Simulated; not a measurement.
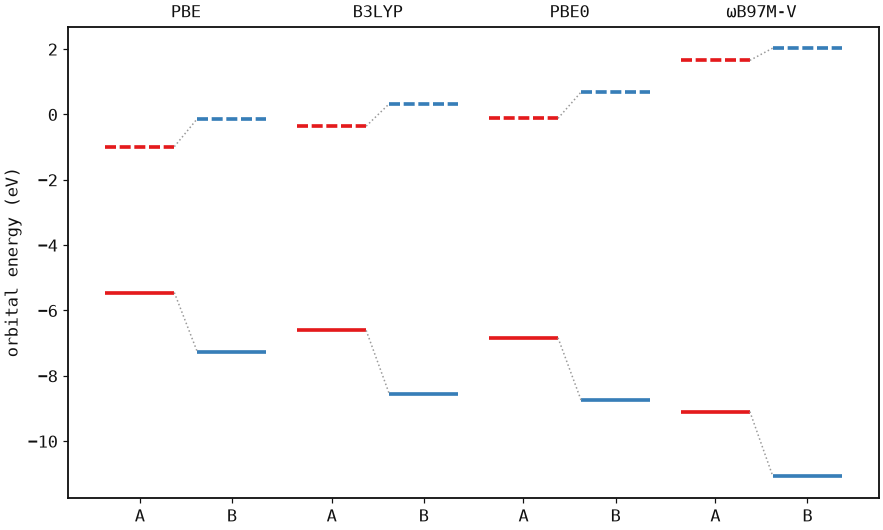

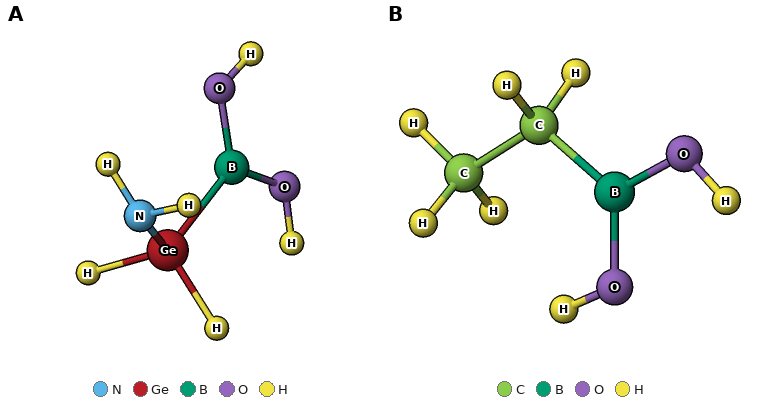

One change: A, BGeNH₆O₂ (SMILES [NH2][GeH2][B](O)O), becomes B, C₂H₇BO₂ (SMILES CCB(O)O). GeNH₄ (bound through Ge) on B is replaced by C₂H₅. HOMO (solid) and LUMO (dashed) computed in def2-TZVPP at PBE0-D4/def2-TZVP geometries, both minima by their frequencies, gas phase. Empty levels above zero depend strongly on the basis.

> What does the change do to HOMO and LUMO?

PBE: the HOMO falls by 1.82 eV, the LUMO rises by 0.86 eV, and the separation goes from 4.46 to 7.14 eV. B3LYP: the HOMO falls by 1.94 eV, the LUMO rises by 0.68 eV, and the separation goes from 6.25 to 8.87 eV. PBE0: the HOMO falls by 1.91 eV, the LUMO rises by 0.80 eV, and the separation goes from 6.72 to 9.43 eV. ωB97M-V: the HOMO falls by 1.99 eV, the LUMO rises by 0.38 eV, and the separation goes from 10.75 to 13.11 eV.

> Do the functionals agree on the effect?

They agree on the direction for both levels; the HOMO shift lies between −1.99 and −1.82 eV and the LUMO shift between 0.38 and 0.86 eV, while the separations themselves differ by up to 6.3 eV between functionals.

Known limits of this run: one conformer of each flexible molecule.
